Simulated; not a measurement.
# CB2ClF (SMILES FB=C=BCl): what the fields show

Input

```
crystal:
  periodic: [false, false, false]
  atoms:
    - {symbol: C, position_ang: [0.000000, 0.000000, -0.079558]}
    - {symbol: B, position_ang: [0.000000, 0.000000, 1.279553]}
    - {symbol: B, position_ang: [0.000000, 0.000000, -1.442384]}
    - {symbol: Cl, position_ang: [0.000000, 0.000000, 2.967276]}
    - {symbol: F, position_ang: [0.000000, 0.000000, -2.724887]}
basis:
  gaussian:
    orbitals: def2-TZVPD
hamiltonian:
  xc: pbe0
output:
  forces: true
  orbitals: {seedname: orbitals}
```

Launched as:

```sh
dft run input.yaml --threads 1 --pin off --max-ram 2610MiB --events-out events.jsonl --progress --plain --runs-dir runs
```

Geometry: PBE0-D3(BJ)/def2-SVP.

The calculation used an electronic-structure code, isolated molecule in a Gaussian basis; Kohn-Sham density functional theory, functional PBE0.

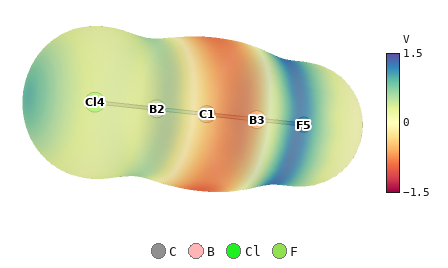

Figure 1. The electrostatic potential painted on the density surface at 0.002 e/bohr³, seen at a tilt; red is negative and blue positive.

> Where is the surface potential most negative and most positive?

The most negative region (about −0.9 V, or −21 kcal/mol for a unit charge) lies over C1, the most positive (about +1.3 V, or +30 kcal/mol for a unit charge) over B3. Cl4 shows a σ-hole: about +1.0 V, or +23 kcal/mol for a unit charge at the tip opposite its bond, against about +0.2 V on its flanks.

> What dipole moment does the calculation give?

Its dipole moment is 0.21 D.

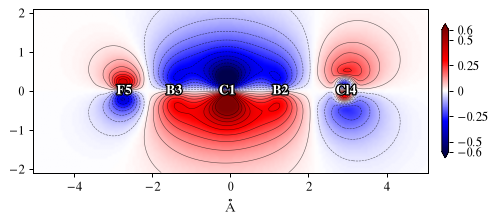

Figure 2. The HOMO on a plane that holds the molecular axis (values in Å⁻³ᐟ²; the overall sign is arbitrary).

> What is the character of this orbital?

By Hirshfeld shares it lies mainly on C1 (about 50 %), B3 (about 20 %), B2 (about 20 %) and Cl4 (about 10 %). It is one of a degenerate set, so its orientation is arbitrary. Its energy is −7.31 eV.

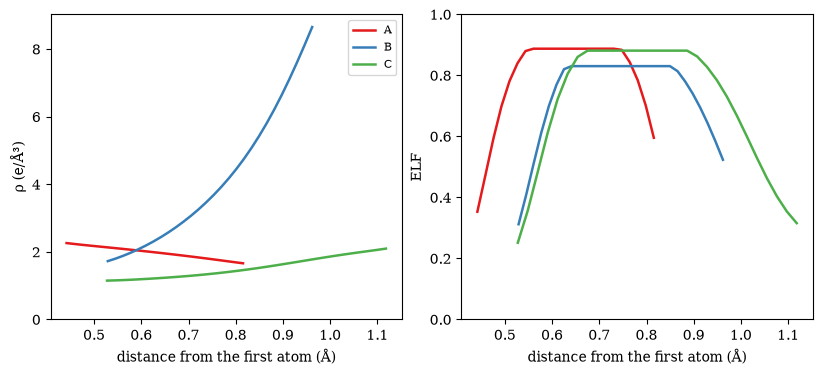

Figure 3. Total electron density and ELF along straight lines between neighbouring atoms. The curves leave out the atomic cores.

> Which curve belongs to which contact (B–Cl, B–F and C–B)? The first atom named is at distance zero.

Curve A: C–B (1.36 Å): the density is about 1.9 e/Å³ at the midpoint; the ELF peaks at about 0.90 between the atoms, as expected for a covalent bond. Curve B: B–F (1.28 Å): the density is about 2.4 e/Å³ at the midpoint; the ELF peaks at about 0.85 between the atoms (a short, strongly polar bond). Curve C: B–Cl (1.69 Å): ρ at the midpoint is about 1.5 e/Å³; the ELF peaks at about 0.90 between the atoms; a short, strongly polar bond.

The run behind this (5 atoms in its input) took 4.2 s (wall time) on one thread of Intel Xeon 6975P-C (Granite Rapids). The host was shared, so the time is rough. The program was a development build.
